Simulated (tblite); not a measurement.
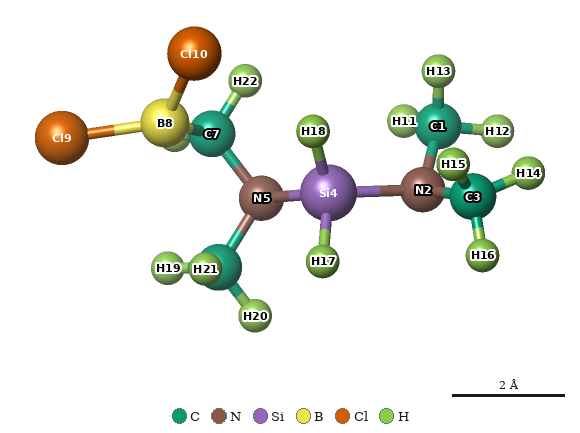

C₄H₁₃BCl₂N₂Si, before the relaxation. The picture is a ball-and-stick view, seen at a tilt.

Method: tblite, GFN2-xTB geometry optimisation, gas phase.

```xyz
23

C    -2.2993    0.5448    0.8598
N    -1.8983   -0.2424   -0.2676
C    -2.6415    0.0554   -1.4685
Si   -0.1510   -0.1291   -0.6377
N     0.8689   -0.7120    0.7181
C     1.6817   -1.8009    0.1501
C     1.7130    0.3218    1.2848
B     2.7155    0.9456    0.2283
Cl    4.5224    0.5921    0.5080
Cl    2.3299    2.5637   -0.6018
H    -1.8106    0.2959    1.8099
H    -3.3961    0.3505    1.0504
H    -2.2530    1.6562    0.6811
H    -3.6729    0.3616   -1.1462
H    -2.1912    0.8885   -2.0336
H    -2.7542   -0.8296   -2.1146
H     0.0782   -1.0019   -1.7962
H     0.2191    1.2147   -1.0835
H     2.5035   -2.0610    0.8533
H     1.0248   -2.6764   -0.0122
H     2.0566   -1.4548   -0.8415
H     1.0905    1.1805    1.6616
H     2.2591   -0.0364    2.2081
```

Question: What does the optimiser find from here?

Answer: After 135 geometry steps the energy has fallen by 1.462 eV. H19 moves most after the best rigid fit: 1.30 Å. By element the largest moves are H 1.30 Å, Cl 0.55 Å, N 0.55 Å, Si 0.44 Å, C 0.40 Å, B 0.27 Å. Some distances before and after: B8–Cl10 1.859 → 1.719 Å, N2–Si4 1.790 → 1.720 Å, C1–H12 1.130 → 1.094 Å, N5–C6 1.473 → 1.438 Å. Among the angles between lasting bonds that change: Si4–N5–C6 105.2° → 122.8°, C3–N2–Si4 108.5° → 119.6°, C1–N2–Si4 113.7° → 124.5°. Cost: 1.9 s on 1 thread of Arm Neoverse V1, with other jobs on the host.

Final geometry:

```xyz
23

C    -2.0353    0.2494    0.9178
N    -1.6756    0.0086   -0.4587
C    -2.7652    0.2415   -1.3704
Si   -0.0618   -0.0238   -1.0524
N     0.9776   -0.4253    0.2611
C     1.4958   -1.7511    0.4676
C     1.5968    0.6090    1.0871
B     2.8964    1.1247    0.3177
Cl    4.3178    0.1641    0.2224
Cl    2.8645    2.5949   -0.5716
H    -1.1976   -0.0072    1.5592
H    -2.8920   -0.3742    1.1915
H    -2.3103    1.2972    1.0911
H    -3.6317   -0.3599   -1.0817
H    -3.0684    1.2953   -1.3827
H    -2.4602   -0.0385   -2.3745
H     0.0165   -1.0957   -2.0487
H     0.3782    1.2479   -1.6470
H     1.3867   -2.0389    1.5192
H     0.9343   -2.4497   -0.1447
H     2.5548   -1.8308    0.2020
H     0.8678    1.4093    1.2315
H     1.8059    0.1799    2.0745
```

The end point in the same view:

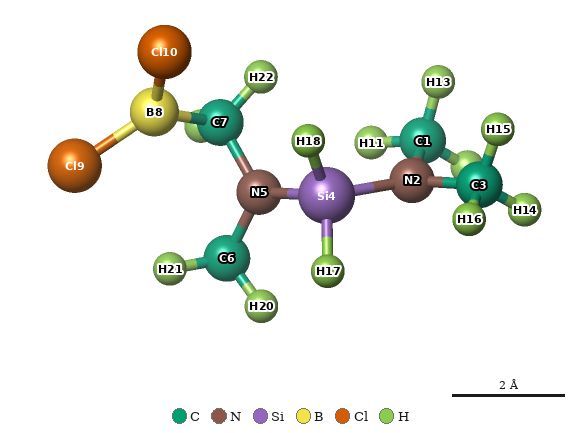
